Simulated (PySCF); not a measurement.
C5H11OSi (SMILES C[Si]1CCOCC1) (doublet)

Input file:

```
{"job": {"kind": "epr", "basis": "pcH-1"}, "charge": 0, "multiplicity": 2}
C      2.108373    -0.309291    -0.963023
Si     0.998546    -0.751042     0.529022
C     -0.631946    -1.567305    -0.050973
C     -1.575217    -0.467908    -0.548180
O     -1.833734     0.533680     0.405384
C     -0.766595     1.426376     0.614222
C      0.391324     0.829610     1.419759
H      3.010283     0.204938    -0.644824
H      2.413653    -1.199693    -1.504430
H      1.589127     0.341360    -1.665947
H     -1.120561    -2.095540     0.767548
H     -0.475140    -2.286237    -0.854803
H     -2.556390    -0.890680    -0.787708
H     -1.165519    -0.011133    -1.464101
H     -1.206124     2.272440     1.152594
H     -0.395183     1.793601    -0.356585
H      0.031183     0.602790     2.422983
H      1.175162     1.580351     1.517405
```

Run with:

```sh
OMP_NUM_THREADS=1 python probes_run.py task.json out
```

Geometry: GFN2-xTB.

All numbers below come from PySCF 2.14.0, density-fitted response routines, UKS B3LYP, pcH-1 on C H O Si, non-relativistic, mean-field spin-orbit, GIAO.

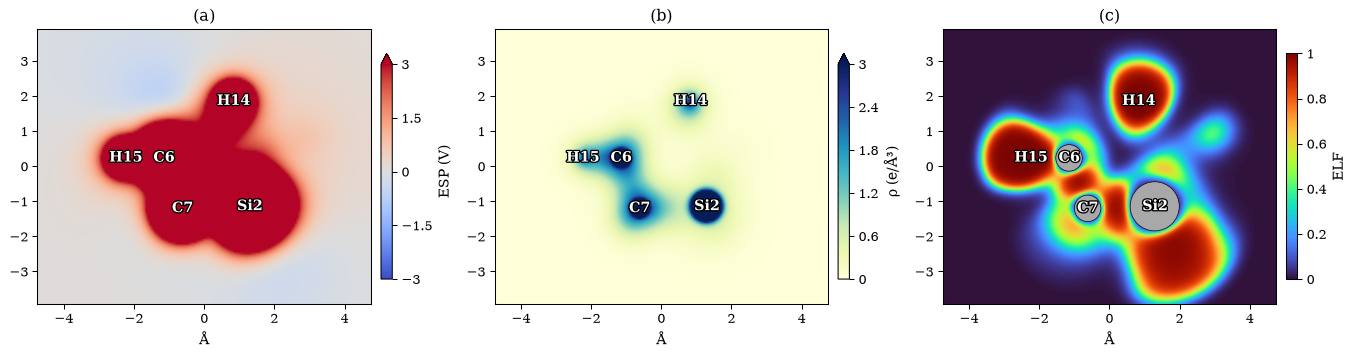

Figure 1. (a) molecular electrostatic potential; (b) electron density; (c) ELF on the plane of atoms Si2, C7 and C6. Grey discs cover the atomic cores in the ELF map.

**What does the map show?**

Atoms in the plane: Si, C and H. C–C (1.53 Å): ρ is about 1.6 e/Å³ halfway; the ELF peaks at about 0.95 between the atoms, as expected for a shared electron pair. C–Si (1.91 Å): the density is about 0.9 e/Å³ at the midpoint; the ELF peaks at about 0.95 between the atoms; localised, covalent bonding. C–H (1.09 Å): ρ at the midpoint is about 2 e/Å³; the ELF climbs to about 1 towards the hydrogen, as it does in any bond to H: an ordinary covalent bond to hydrogen. The ELF also peaks beside Si2, away from the bonds: non-bonding electrons, paired or unpaired. In this plane, outside the dense part of the molecule, the potential is most negative (−0.6 V) near O5, which lies off the plane.

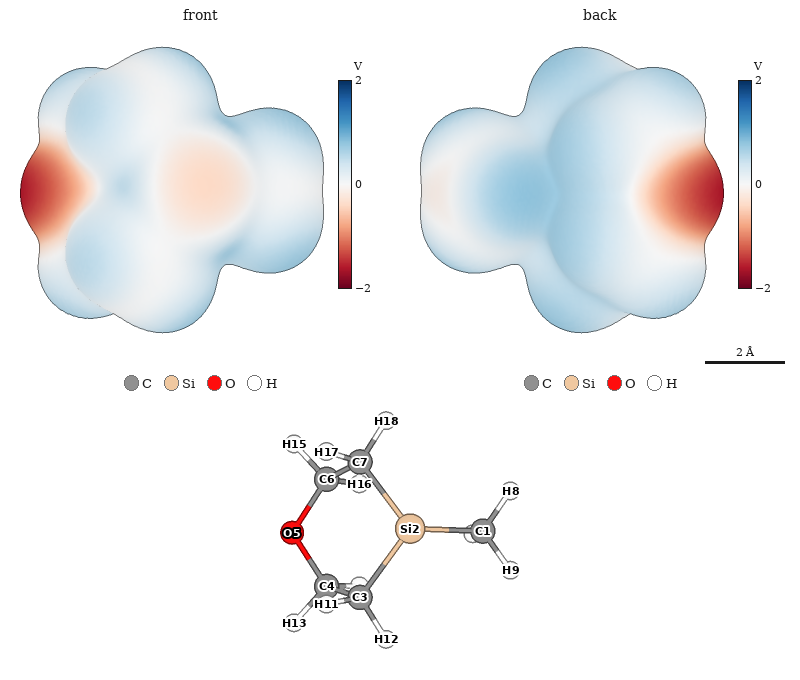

Figure 2. The molecular electrostatic potential painted on the density surface at 0.002 e/bohr³, seen from the front and from behind; red is negative and blue positive. The bare structure is drawn below in the same view.

**Where is the surface potential most negative and most positive?**

The most negative region (about −1.6 V) lies over O5, the most positive (about +0.8 V) over H10. O5 is a likely acceptor of a hydrogen bond.

Time and hardware: the PySCF run behind this (18 atoms in its input) took 95 s of wall time on one thread of Arm Neoverse V2, with a peak memory of 1 GiB. The host was shared with other jobs, which can slow a run.
